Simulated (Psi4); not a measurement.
# NH₂ (charge −1): single-point calculation

- system: NH₂, charge −1, multiplicity 3, SMILES [NH2-]
- method: wB97X-V/aug-cc-pVTZ, UKS (Psi4 1.11)

The geometry is that of the parent species in another charge or spin state. The geometry comes from this level: PBE0-D4/def2-TZVPD.

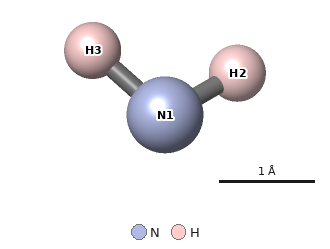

*The input geometry (ball-and-stick view, seen at a tilt; atoms are numbered from 1 in the order of the input).*

Bond lengths as drawn: H–N 1.03 Å.

**Input file (calc.py)**
```python
import psi4

psi4.set_memory('1600 MB')
psi4.set_num_threads(1)
psi4.core.set_output_file('run.log', False)

mol = psi4.geometry("""
-1 3
N      0.342200    -0.203000     0.168700
H      0.125500     0.801200     0.156000
H     -0.467700    -0.598200    -0.324700
units angstrom
symmetry c1
""")

options = {'basis': 'aug-cc-pVTZ', 'reference': 'uks', 'puream': True, 'e_convergence': 1e-09, 'd_convergence': 1e-08, 'scf_type': 'pk', 'dft_radial_points': 99, 'dft_spherical_points': 590, 'maxiter': 100}
psi4.set_options(options)

e = psi4.energy("WB97X-V")
print(f'total energy {e:.8f} hartree = {e * 27.211386:.5f} eV')
```

Run as:
```bash
python calc.py
```

**Log**
```
=> Loading Basis Set <=

    Name: AUG-CC-PVTZ
    Role: ORBITAL
    Keyword: BASIS

         ---------------------------------------------------------
                                   SCF
                              UKS Reference
                        1 Threads,   1525 MiB Core
         ---------------------------------------------------------

  ==> Geometry <==

    Molecular point group: c1
    Full point group: Cs

    Geometry (in Angstrom), charge = -1, multiplicity = 3:

       Center              X                  Y                   Z               Mass
    ------------   -----------------  -----------------  -----------------  -----------------
         N            0.071921264604    -0.038484127051     0.000000000000    14.003074004430
         H           -0.123589867031     0.970135334097     0.000000000000     1.007825032230
         H           -0.875709374941    -0.435423393179    -0.000000000000     1.007825032230

  Running in c1 symmetry.

  Rotational constants: A =     22.76656  B =     13.16403  C =      8.34107 [cm^-1]
  Rotational constants: A = 682524.20097  B = 394647.80420  C = 250059.11399 [MHz]
  Nuclear repulsion =    7.542852415995356

  Charge       = -1
  Multiplicity = 3
  Electrons    = 10
  Nalpha       = 6
  Nbeta        = 4

  ==> Algorithm <==

  SCF Algorithm Type is PK.
  DIIS enabled.
  MOM disabled.
  Fractional occupation disabled.
  Guess Type is SAD.
  Energy threshold   = 1.00e-09
  Density threshold  = 1.00e-08
  Integral threshold = 1.00e-12

  ==> Primary Basis <==

  Basis Set: AUG-CC-PVTZ
    Blend: AUG-CC-PVTZ
    Number of shells: 32
    Number of basis functions: 92
    Number of Cartesian functions: 105
    Spherical Harmonics?: true
    Max angular momentum: 3

  ==> DFT Potential <==

   => LibXC <=

    Version 7.1.2

   => Composite Functional: WB97X-V <=

    wB97X-V Hyb-GGA Exchange-Correlation Functional

    Deriv               =              1
    GGA                 =           TRUE
    Meta                =          FALSE

    Exchange Hybrid     =           TRUE
    MP2 Hybrid          =          FALSE

   => Exchange-Correlation Functionals <=

    1.0000   wB97X-V range-separated functional

   => Exact (HF) Exchange <=

    0.8330            HF,LR [omega = 0.3000]
    0.1670               HF

   => LibXC Density Thresholds  <==

    XC_HYB_GGA_XC_WB97X_V:  1.00E-14

   => VV10 Non-Local Parameters <=

    VV10 B              =     6.0000E+00
    VV10 C              =     1.0000E-02

   => Molecular Quadrature <=

    Radial Scheme          =       TREUTLER
    Pruning Scheme         =           NONE
    Nuclear Scheme         =       TREUTLER

    Blocking Scheme        =         OCTREE
    BS radius alpha        =              1
    Pruning alpha          =              1
    Radial Points          =             99
    Spherical Points       =            590
    Total Points           =         171447
    Total Blocks           =           1326
    Max Points             =            256
    Max Functions          =             92
    Weights Tolerance      =       1.00E-15

  ==> Integral Setup <==

  Using in-core PK algorithm.
   Calculation information:
      Number of atoms:                   3
      Number of AO shells:              32
      Number of primitives:             52
      Number of atomic orbitals:       105
      Number of basis functions:        92

      Integral cutoff                 1.00e-12
      Number of threads:                 1

  Performing in-core PK
  Using 27458343 doubles for integral storage.
  We computed 139656 shell quartets total.
  Whereas there are 139656 unique shell quartets.

  Computing range-separated integrals for PK
  We computed 139656 wK shell quartets total.
  Whereas there are 139656 wK unique shell quartets.

  ==> DiskJK: Disk-Based J/K Matrices <==

    J tasked:                  Yes
    K tasked:                  Yes
    wK tasked:                 Yes
    Omega:               3.000E-01
    Memory [MiB]:              684
    Schwarz Cutoff:          1E-12

  Cached 100.0% of DFT collocation blocks in 0.449 [GiB].

  Minimum eigenvalue in the overlap matrix is 3.8736156201E-04.
  Reciprocal condition number of the overlap matrix is 5.6408933303E-05.
    Using symmetric orthogonalization.

  ==> Pre-Iterations <==

  SCF Guess: Superposition of Atomic Densities via on-the-fly atomic UHF (no occupation information).

   -------------------------
    Irrep   Nso     Nmo
   -------------------------
     A         92      92
   -------------------------
    Total      92      92
   -------------------------

  ==> Iterations <==

                        Total Energy        Delta E     RMS |[F,P]|

   @UKS iter SAD:   -55.25306939142299   -5.52531e+01   0.00000e+00
   @UKS iter   1:   -55.70592262119012   -4.52853e-01   5.38585e-03 DIIS/ADIIS
   @UKS iter   2:   -55.75681798363118   -5.08954e-02   4.96426e-03 DIIS/ADIIS
   @UKS iter   3:   -55.85019906473408   -9.33811e-02   3.51728e-04 DIIS/ADIIS
   @UKS iter   4:   -55.85419138620993   -3.99232e-03   1.34956e-04 DIIS/ADIIS
   @UKS iter   5:   -55.85508535306380   -8.93967e-04   5.46672e-05 DIIS
   @UKS iter   6:   -55.85523066762256   -1.45315e-04   1.57703e-05 DIIS
   @UKS iter   7:   -55.85524559104797   -1.49234e-05   5.13551e-06 DIIS
   @UKS iter   8:   -55.85524720076589   -1.60972e-06   1.47949e-06 DIIS
   @UKS iter   9:   -55.85524735192855   -1.51163e-07   3.10023e-07 DIIS
   @UKS iter  10:   -55.85524735531994   -3.39138e-09   4.28451e-08 DIIS
   @UKS iter  11:   -55.85524735537012   -5.01785e-11   1.22392e-08 DIIS
   @UKS iter  12:   -55.85524735537370   -3.58114e-12   2.60729e-09 DIIS
  Energy and wave function converged.

  ==> Post-Iterations <==

   Electrons on quadrature grid:
      Nalpha   =    6.0002754284 ; deviation = 2.754e-04
      Nbeta    =    4.0000000083 ; deviation = 8.256e-09
      Ntotal   =   10.0002754366 ; deviation = 2.754e-04

   @Spin Contamination Metric:   2.818850877E-03
   @S^2 Expected:                2.000000000E+00
   @S^2 Observed:                2.002818851E+00
   @S   Expected:                1.000000000E+00
   @S   Observed:                1.000000000E+00

    Orbital Energies [Eh]
    ---------------------

    Alpha Occupied:

       1A    -14.284975     2A     -0.828088     3A     -0.424077
       4A     -0.290632     5A     -0.269608     6A      0.023783

    Alpha Virtual:

       7A      0.136476     8A      0.226010     9A      0.230093
      10A      0.261409    11A      0.275242    12A      0.339125
      13A      0.361898    14A      0.385637    15A      0.405825
      16A      0.411942    17A      0.492449    18A      0.526986
      19A      0.552983    20A      0.594012    21A      0.620463
      22A      0.650010    23A      0.686142    24A      0.690287
      25A      0.842683    26A      0.867321    27A      0.878109
      28A      0.889773    29A      0.973908    30A      1.009737
      31A      1.017476    32A      1.022986    33A      1.110404
      34A      1.111209    35A      1.111874    36A      1.184463
      37A      1.201886    38A      1.256677    39A      1.258984
      40A      1.371843    41A      1.381996    42A      1.441622
      43A      1.468602    44A      1.717812    45A      1.725299
      46A      1.769424    47A      1.799745    48A      1.825978
      49A      1.890297    50A      1.949914    51A      2.036279
      52A      2.038398    53A      2.134503    54A      2.165522
      55A      2.237541    56A      2.362395    57A      2.381386
      58A      2.453976    59A      3.232371    60A      3.270162
      61A      3.447429    62A      3.856554    63A      3.888672
      64A      3.954924    65A      3.967710    66A      4.035135
      67A      4.098261    68A      4.127012    69A      4.164020
      70A      4.261774    71A      4.296630    72A      4.448430
      73A      4.585254    74A      4.654464    75A      4.752709
      76A      4.783543    77A      4.931935    78A      4.934587
      79A      5.023180    80A      5.075210    81A      5.135874
      82A      5.221277    83A      5.317007    84A      5.758584
      85A      5.812203    86A      5.828991    87A      5.918333
      88A      5.935513    89A      6.342347    90A      6.368555
      91A      7.397819    92A     14.169441

    Beta Occupied:

       1A    -14.269068     2A     -0.771741     3A     -0.407640
       4A     -0.264664

    Beta Virtual:

       5A      0.131181     6A      0.181752     7A      0.198443
       8A      0.265900     9A      0.289517    10A      0.291482
      11A      0.304146    12A      0.355860    13A      0.380325
      14A      0.410577    15A      0.426741    16A      0.439817
      17A      0.510313    18A      0.553904    19A      0.575895
      20A      0.605387    21A      0.638196    22A      0.665400
      23A      0.695532    24A      0.707618    25A      0.847060
      26A      0.892656    27A      0.893497    28A      0.910708
      29A      0.973423    30A      1.010225    31A      1.024343
      32A      1.025422    33A      1.115160    34A      1.118209
      35A      1.124241    36A      1.184434    37A      1.205827
      38A      1.253196    39A      1.258426    40A      1.380665
      41A      1.402394    42A      1.467068    43A      1.490084
      44A      1.731950    45A      1.740081    46A      1.776824
      47A      1.810314    48A      1.828255    49A      1.891969
      50A      1.958906    51A      2.044094    52A      2.066889
      53A      2.170206    54A      2.173660    55A      2.254346
      56A      2.368822    57A      2.411756    58A      2.468998
      59A      3.238654    60A      3.274268    61A      3.519817
      62A      3.875074    63A      3.896400    64A      3.965279
      65A      3.971685    66A      4.038094    67A      4.104220
      68A      4.139206    69A      4.166521    70A      4.262055
      71A      4.308118    72A      4.465882    73A      4.598759
      74A      4.663767    75A      4.782129    76A      4.824533
      77A      4.935906    78A      4.990098    79A      5.057898
      80A      5.142192    81A      5.173137    82A      5.285413
      83A      5.342774    84A      5.801010    85A      5.827744
      86A      5.843736    87A      5.948235    88A      5.974795
      89A      6.353241    90A      6.379451    91A      7.411150
      92A     14.200359

    Final Occupation by Irrep:
              A
    DOCC [     4 ]
    SOCC [     2 ]
    NA   [     6 ]
    NB   [     4 ]

  @UKS Final Energy:   -55.85524735537370

   => Energetics <=

    Nuclear Repulsion Energy =              7.5428524159953563
    One-Electron Energy =                 -91.5548820884530414
    Two-Electron Energy =                  33.3411232749539082
    DFT Exchange-Correlation Energy =      -5.2254243559126738
    Empirical Dispersion Energy =           0.0000000000000000
    VV10 Nonlocal Energy =                  0.0410833980427496
    Total Energy =                        -55.8552473553736988

  UHF NO Occupations:
  HONO-2 :    4  A 1.9991403
  HONO-1 :    5  A 1.0000000
  HONO-0 :    6  A 1.0000000
  LUNO+0 :    7  A 0.0008597
  LUNO+1 :    8  A 0.0002894
  LUNO+2 :    9  A 0.0002601
  LUNO+3 :   10  A 0.0000006

Computation Completed

Properties will be evaluated at   0.000000,   0.000000,   0.000000 [a0]

Properties computed using the SCF density matrix

 Multipole Moments:

 ------------------------------------------------------------------------------------
     Multipole            Electronic (a.u.)      Nuclear  (a.u.)        Total (a.u.)
 ------------------------------------------------------------------------------------

 L = 1.  Multiply by 2.5417464519 to convert [e a0] to [Debye]
 Dipole X            :          1.9363201           -0.9370214            0.9992987
 Dipole Y            :         -1.0360768            0.5013879           -0.5346889
 Dipole Z            :          0.0000000           -0.0000000            0.0000000
 Magnitude           :                                                    1.1333534

 ------------------------------------------------------------------------------------

	total time  =         81 seconds =       1.35 minutes
```

**Results in brief**

- outcome: converged
- total energy: −55.855247 hartree
- basis functions: 92
- ⟨S²⟩: 2.003
- hardware: 1 thread of Intel Xeon @ 2.50GHz (Skylake/Cascade Lake), 189 GiB of memory available, shared host
- wall time: 85 s
- peak memory: 0.89 GiB

**Notes**

The record of the run, not the program, notes: unbound anion.
